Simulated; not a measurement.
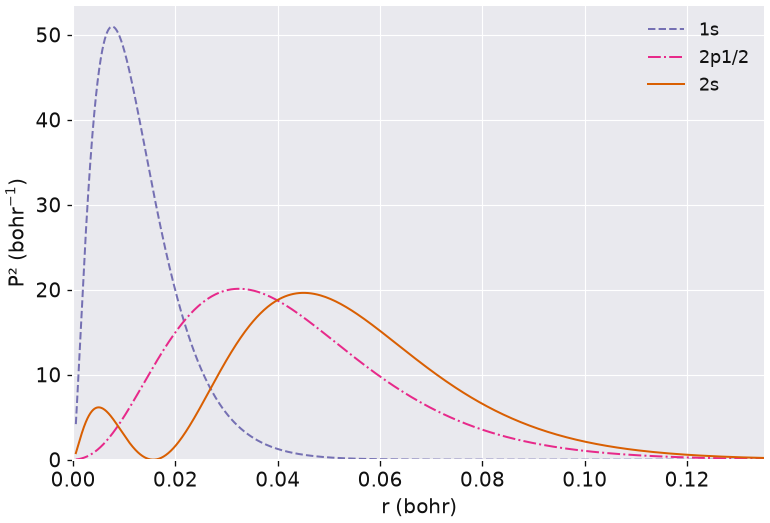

Am⁹⁰⁺ (Z = 95, 5 electrons); electrons: [He] 2s2 2p1 (2p1/2: 1). Level of theory: Dirac Kohn-Sham, PBE, spin-unpolarised, spherical densities, point nucleus. Computed with the in-house radial solver.

The plot shows the radial probability densities P² (large components) of 2s, 2p1/2 and 1s.

**What does the plot show?**

1s: outer maximum at 0.00763 bohr, ⟨r⟩ = 0.0129 bohr, 0 nodes, eigenvalue −137.8 keV; 2p1/2: outer maximum at 0.0318 bohr, ⟨r⟩ = 0.0417 bohr, 0 nodes, eigenvalue −34.13 keV; 2s: outer maximum at 0.0452 bohr, ⟨r⟩ = 0.0520 bohr, 1 node, eigenvalue −34.55 keV.

Run time: the run behind this needed 0.02 s on one thread (processor not recorded).
